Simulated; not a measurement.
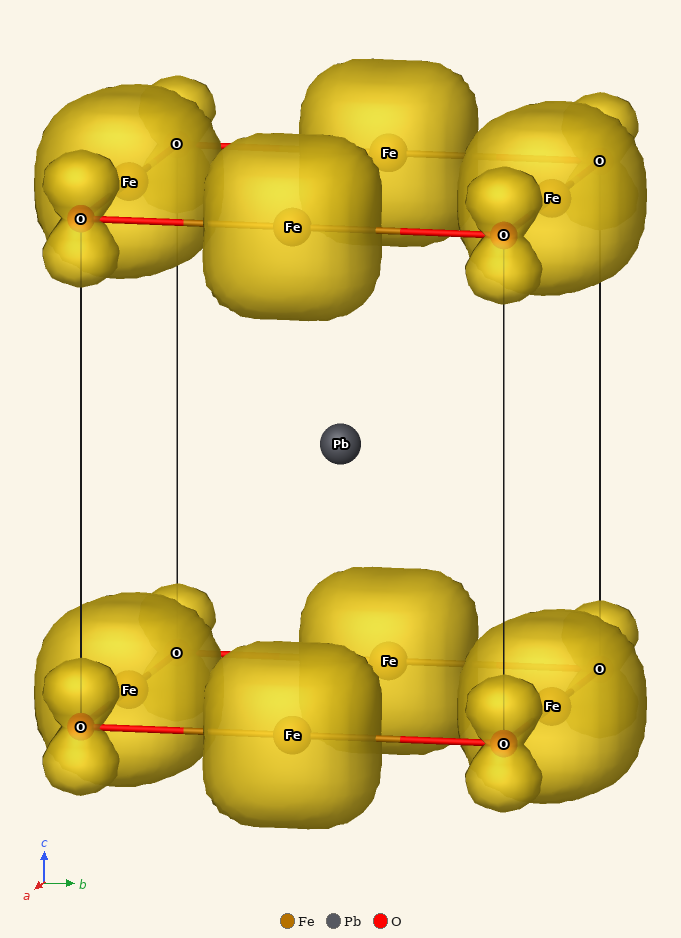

*Fe$_{2}$PbO. Isosurface of the spin density (up minus down) at +0.15 e/Å³ (yellow), seen slightly off an axis. Sticks mark near contacts.*

Space group P4/mmm; a generated structure, not necessarily the stable one; changed on purpose from its base cell (volume × 0.97, shape and atoms relaxed); computed pressure about 3 GPa in this cell; spin-polarised.

The calculation used DFT PBE, scalar-relativistic, plane waves, PAW.

Core electrons are frozen (PAW), and the valence fields are smoothed inside the atomic spheres.

Q: Which atoms carry the moments, and with what signs?

A: The largest spin moments sit on Fe: +2.1 μB (×2) in one cell of 4 atoms, with smaller moments on other sites: Pb (up to −0.05 μB) and O (up to +0.14 μB): parallel main moments (a ferromagnetic arrangement) in this solution. The cell of the calculation (4 atoms) carries 4.7 μB of net spin moment.

The PBE fixed-volume relaxation behind this (4 atoms in its input) needed 60 s (wall time) on one thread of AMD EPYC 9R45 (Zen 5), with a peak memory of 0.66 GiB. The host was shared, and the program was a development build.
